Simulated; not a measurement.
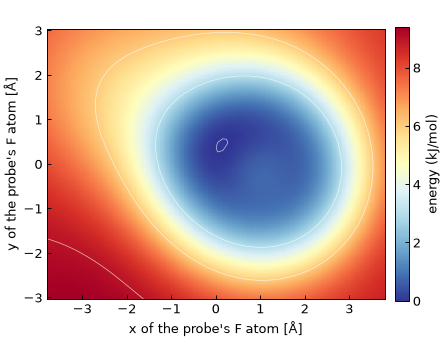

Energy landscape of FH₃SSi₂ (SMILES F[SiH]1[SiH2]S1) with the probe HF. The probe is moved over a plane parallel to the molecule's main plane, 4.28 Å above it. Coordinates scanned: (1) x of the probe's F atom; (2) y of the probe's F atom. Nothing is relaxed (molecule and probe rigid, the probe upright with F nearest the plane). The scan uses a 21 × 17 grid. Points are written as (first, second). Energies are in kJ/mol, from the lowest grid point. Computed with RKS PBE0-D4/def2-SVP.

The picture shows a smooth colour map with a few white contour lines. Between grid points the surface is interpolated. 

**Summarise what can be read from the map.**

The lowest grid point is at (0.00 Å, 0.38 Å). No other kind of well shows on this grid. The highest grid point, (−3.42 Å, −3.04 Å), lies 9.4 kJ/mol above the lowest. Fitted over the points near the minimum, the curvatures are about 0.011 and 0.033 eV/Å² along the soft and the stiff direction.

The values on the grid:

| y of the probe's F atom ↓, x of the probe's F atom → | −3.80 | −3.04 | −2.28 | −1.52 | −0.76 | 0.00 | 0.76 | 1.52 | 2.28 | 3.04 | 3.80 |
| --- | --- | --- | --- | --- | --- | --- | --- | --- | --- | --- | --- |
| 2.66 | 7.4 | 6.8 | 6.4 | 6.0 | 5.7 | 5.4 | 5.3 | 5.8 | 6.7 | 7.6 | 8.2 |
| 1.90 | 7.2 | 6.5 | 5.7 | 4.9 | 3.9 | 3.0 | 2.7 | 3.3 | 4.8 | 6.6 | 7.9 |
| 1.14 | 7.3 | 6.4 | 5.4 | 3.9 | 2.1 | 0.8 | 0.5 | 1.1 | 2.6 | 5.2 | 7.4 |
| 0.38 | 7.7 | 6.9 | 5.6 | 3.6 | 1.2 | 0.0 | 0.3 | 0.5 | 1.4 | 4.1 | 7.0 |
| −0.38 | 8.2 | 7.6 | 6.4 | 4.3 | 1.6 | 0.4 | 0.7 | 0.7 | 1.3 | 4.0 | 7.0 |
| −1.14 | 8.7 | 8.4 | 7.5 | 5.8 | 3.3 | 1.5 | 1.0 | 1.2 | 2.4 | 5.0 | 7.5 |
| −1.90 | 9.1 | 8.9 | 8.5 | 7.5 | 5.8 | 4.0 | 3.2 | 3.3 | 4.7 | 6.7 | 8.1 |
| −2.66 | 9.3 | 9.3 | 9.1 | 8.6 | 7.8 | 6.9 | 6.2 | 6.3 | 7.1 | 8.0 | 8.6 |

The table holds every second grid line.

The input of one point:

```yaml
crystal:
  periodic: [false, false, false]
  atoms:
    - { symbol: F, position_ang: [1.8814, 0.065734, -0.331611] }
    - { symbol: Si, position_ang: [0.540307, 0.062402, 0.583244] }
    - { symbol: Si, position_ang: [-1.354749, 1.021914, -0.139959] }
    - { symbol: S, position_ang: [-1.066958, -1.15005, -0.111674] }
    - { symbol: H, position_ang: [0.981277, -0.139686, 1.983463] }
    - { symbol: H, position_ang: [-1.45927, 1.611457, -1.502435] }
    - { symbol: H, position_ang: [-2.427916, 1.516748, 0.766378] }
    - { symbol: F, position_ang: [0.0, 0.38, 4.28] }
    - { symbol: H, position_ang: [0.0, 0.38, 5.200246] }
basis:
  gaussian: { orbitals: def2-SVP }
hamiltonian:
  xc: pbe0
  dispersion: d4
output:
  forces: true
```

Each point was launched as `dft run input.yaml --threads 1 --pin off --max-ram 2560MiB --backend cpu --events-out ev --progress --plain --runs-dir out`. The whole map (357 points run) took 14 min on 1 thread of Intel(R) Xeon(R) 6975P-C (Granite Rapids) (shared host).
